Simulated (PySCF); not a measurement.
System: C5H12SSi2.

```tsv
atom	x (Å)	y (Å)	z (Å)
C	0.5331	-1.1194	3.4284
C	1.1169	-0.3551	2.7067
Si	1.9983	0.8029	1.5675
S	2.0181	0.0043	-0.4348
Si	0.0818	-0.9176	-0.7141
C	-0.0695	-1.2145	-2.5791
C	-1.2994	0.2153	-0.0490
C	-1.3618	1.5733	-0.7418
H	0.0282	-1.7842	4.0694
H	1.2815	2.0767	1.5680
H	3.4072	0.9096	1.9134
H	0.0987	-2.1719	0.0435
H	0.7027	-1.8953	-2.9234
H	-1.0337	-1.6478	-2.8265
H	0.0398	-0.2900	-3.1390
H	-1.1549	0.3650	1.0229
H	-2.2601	-0.2882	-0.1633
H	-0.4056	2.0876	-0.6680
H	-2.1242	2.2047	-0.2878
H	-1.6021	1.4551	-1.7961
```

Geometry: GFN2-xTB.

Computed with PySCF, PBE0/pcSseg-1, SCF density, gas phase, non-relativistic.

Q: What can the converged electron density and electron localisation function tell about the bonding?

A: C–C (1.20 Å): ρ is about 2.8 e/Å³ halfway; the ELF peaks at about 0.85 between the atoms; a short, multiple covalent bond.
C–Si (1.85 Å): ρ is about 0.93 e/Å³ halfway; the ELF peaks at about 0.95 between the atoms (a covalent bond).
C–H (1.05 Å): ρ is about 2.1 e/Å³ halfway; the ELF climbs to about 1 towards the hydrogen, as it does in any bond to H: a covalent bond by its length.
Si–H (1.45 Å): ρ at the midpoint is about 0.84 e/Å³; the ELF climbs to about 1 towards the hydrogen.

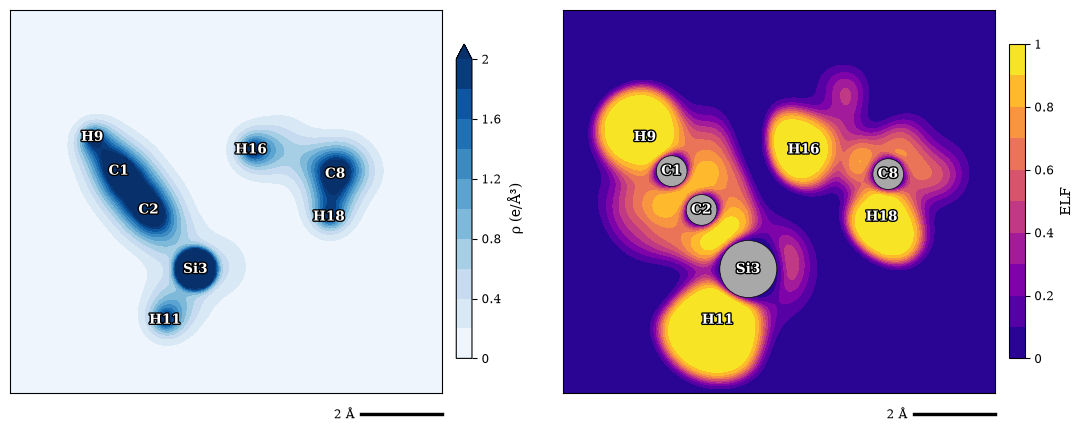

Computed electron density and electron localisation function on the plane of atoms C2, Si3 and H11, in this order. Grey discs cover the atomic cores in the ELF map. 

The PBE0/pcSseg-1 NMR shielding run behind this (20 atoms in its input) needed 93 s of wall time on one thread of Arm Neoverse N1, with a peak memory of 0.94 GiB. The host was shared with other jobs, which can slow a run.
